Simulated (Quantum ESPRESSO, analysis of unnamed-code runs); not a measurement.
# LiF (Fm-3m):H_F (0), modes by finite differences (Quantum ESPRESSO), part 2 of 2

Aim: the highest vibrational modes at H_F in LiF (Fm-3m), charge 0, from forces under small displacements. Model: a cell of 64 host atoms with 1 F taken out and 1 H put in.

Quantum ESPRESSO 7.5; Quantum ESPRESSO plane-wave DFT, LDA-PW92, PseudoDojo 0.4.1 SR LDA standard potentials; relaxation and finite-displacement force constants of a defect supercell.

So far: Starting point; Relaxation.

### Step 3. Displaced atoms

Level of this step: Quantum ESPRESSO plane-wave DFT, LDA-PW92, PseudoDojo 0.4.1 SR LDA standard potentials; single point of a defect supercell with one atom displaced (Quantum ESPRESSO).

Forces at +u and −u give one row of force constants by a central difference; the threshold is tighter, since small differences of forces are read.

7 atoms, the light atom and those nearest to it (Li12, Li19, Li25, Li27, Li28, H31 and Li57) are moved by ±0.015 Å along x, y and z, one at a time: 42 runs. The first:

File pw.in:

```
&CONTROL
  calculation = 'scf'
  prefix = 'pwscf'
  outdir = './tmp'
  pseudo_dir = './pseudo'
  tprnfor = .true.
  disk_io = 'low'
/
&SYSTEM
  ibrav = 0
  nat = 64
  ntyp = 3
  ecutwfc = 84
  nbnd = 165
  occupations = 'smearing'
  smearing = 'fd'
  degauss = 0.00073499
  nosym = .true.
/
&ELECTRONS
  conv_thr = 1d-09
  electron_maxstep = 100
  mixing_beta = 0.5
  startingpot = 'file'
  startingwfc = 'file'
/
ATOMIC_SPECIES
Li     6.9400 Li.upf
F     18.9984 F.upf
H      1.0080 H.upf
CELL_PARAMETERS angstrom
   7.8097233916    0.0000000000    0.0000000000
   0.0000000000    7.8097233916    0.0000000000
   0.0000000000    0.0000000000    7.8097233916
ATOMIC_POSITIONS crystal
Li    -0.0007699113   -0.0003922399   -0.0003601667
Li    -0.0003363910    0.2502576113    0.2498809362
[... 9 atom lines left out ...]
Li     0.2512363060    0.2490870385    0.4996182619
[... 6 atom lines left out ...]
Li     0.2493680346    0.5003306395    0.2488040907
[... 7 atom lines left out ...]
Li     0.2495514549    0.5001477963    0.7510621657
Li     0.2496695442    0.7513497118    0.4996895299
[... 2 atom lines left out ...]
H      0.2495272499    0.5001960847    0.4999003052
[... 25 atom lines left out ...]
Li     0.5008107610    0.4996699215    0.5000166558
[... 6 atom lines left out ...]
F      0.7494117171    0.7495385165    0.7498841069
K_POINTS gamma
```

The run is started by

```console
> OMP_NUM_THREADS=1 mpirun -n 4 pw.x -in pw.in > pw.out
```

The program printed:

```text
[shortened: banners, details of potentials and solvers, and blank lines are left out]
[banner, memory and clock lines left out]
     gamma-point specific algorithms are used
     one sub-group per band group will be used
     bravais-lattice index     =            0
     lattice parameter (alat)  =      14.7582  a.u.
     unit-cell volume          =    3214.4269 (a.u.)^3
     number of atoms/cell      =           64
     number of atomic types    =            3
     number of electrons       =       314.00
     number of Kohn-Sham states=          165
     kinetic-energy cutoff     =      84.0000  Ry
     charge density cutoff     =     336.0000  Ry
     scf convergence threshold =      1.0E-09
     mixing beta               =       0.5000
     number of iterations used =            8  plain     mixing
     Exchange-correlation= SLA  PW   NOGX NOGC
                           (   1   4   0   0   0   0   0)
     crystal axes: (cart. coord. in units of alat)
[...]
The initial density is read from file :
     ./tmp/pwscf.save/charge-density
     Self-consistent Calculation
     iteration #  1     ecut=    84.00 Ry     beta= 0.50
     total energy              =   -1988.97843164 Ry
     estimated scf accuracy    <       0.00803644 Ry
     iteration #  2     ecut=    84.00 Ry     beta= 0.50
[...]
total energy              =   -1988.97810637 Ry
     estimated scf accuracy    <          4.4E-09 Ry
     iteration #  7     ecut=    84.00 Ry     beta= 0.50
[...]
k = 0.0000 0.0000 0.0000 ( 20926 PWs)   bands (ev):
   -38.3651 -38.3054 -38.3037 -38.3031 -38.3020 -38.2995 -38.2900 -38.2750
[...]
the Fermi energy is     6.0507 ev
!    total energy              =   -1988.97810637 Ry
     estimated scf accuracy    <          3.1E-10 Ry
[...]
convergence has been achieved in   7 iterations
     Forces acting on atoms (cartesian axes, Ry/au):
     atom    1 type  1   force =     0.00003428    0.00023712   -0.00006233
[...]
Total force =     0.003737     Total SCF correction =     0.000040
```

Hardware: 4 MPI ranks of Arm Neoverse V1, shared host.

Force on H31 when it is itself moved (eV/Å):

| move | Fx | Fy | Fz |
| --- | --- | --- | --- |
| −x | 0.0553 | -0.0041 | -0.0006 |
| +x | -0.0583 | -0.0041 | -0.0006 |
| −y | -0.0015 | 0.0528 | -0.0006 |
| +y | -0.0015 | -0.0610 | -0.0006 |
| −z | -0.0015 | -0.0041 | 0.0563 |
| +z | -0.0015 | -0.0041 | -0.0575 |

### Step 4. The modes

The force constants among the moved atoms are symmetrised, corrected on the diagonal by the sum over all atoms, weighted by the masses and diagonalised.

Frequencies (cm⁻¹): 351, 351, 351, 351, 352, 352, 389, 389, 398, 399, 399, 439, 439, 439, 467, 467, 467, 523, 1016, 1017, 1017.

The highest, neighbours within 1.3 cm⁻¹ together:

| mode (cm⁻¹) | modes | mostly on | share |
| --- | --- | --- | --- |
| 1017 | 3 | H31 | 0.99 |
| 523 | 1 | 6 Li atoms | 1.00 |
| 467 | 3 | 6 Li atoms | 1.00 |
| 439 | 3 | 6 Li atoms | 0.99 |

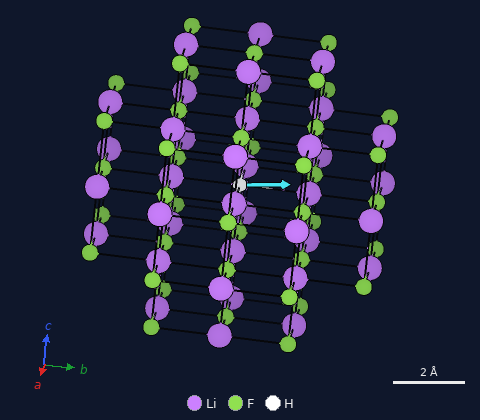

Displacements in the mode at 1017 cm⁻¹; arrows are exaggerated.

With one mass changed (modes that lie mostly on that atom and can be followed):

| atom | new mass (u) | mode (cm⁻¹) | with the new mass (cm⁻¹) | old over new |
| --- | --- | --- | --- | --- |
| H31 | 2.014 | 1017 | 725 | 1.403 |
| H31 | 2.014 | 1017 | 725 | 1.403 |
| H31 | 2.014 | 1016 | 724 | 1.403 |

### Step 5. Outcome

| Item | Value |
| --- | --- |
| atoms displaced | 7 |
| highest modes | 1017 (3 modes), 523, 467 (3 modes), 439 (3 modes) cm⁻¹ |
| highest mode lies on | H31, share 0.99 |

What this shows: The highest mode lies at 1017 cm⁻¹, with a share of 0.99 on H31. In the relaxed cell the nearest neighbours of H31 are Li19 at 1.96 Å, Li12 at 1.96 Å and Li25 at 1.96 Å. Whether the electrons beyond those of H⁺ bind to the hydrogen or fill the cell's lowest conduction state wasn't tested here. A mass of 2.01 u on H31 moves the 1017 cm⁻¹ mode to 725 cm⁻¹, a ratio of 1.403 against 1.414 for the atom alone on a fixed wall. The host's spectrum isn't part of this session; modes inside it are discrete here only because the other atoms are held. Limits: harmonic modes at zero temperature, one cell at the zone centre, and LDA-PW92's own bond lengths, which move frequencies by a few per cent; hydrogen in a bridge or a short hydrogen bond is strongly anharmonic, and modes on the outer displaced atoms depend on the cut.

[Logs are printed without paths, hosts, clocks, repeated set-up lines and the standing remarks that a program may print on its own settings, such as how far it seeks lower states.]

[Hosts, paths, dates, database ids (printed as entryN), source tags and the programs' standing remarks are cut or masked in the printed files.]
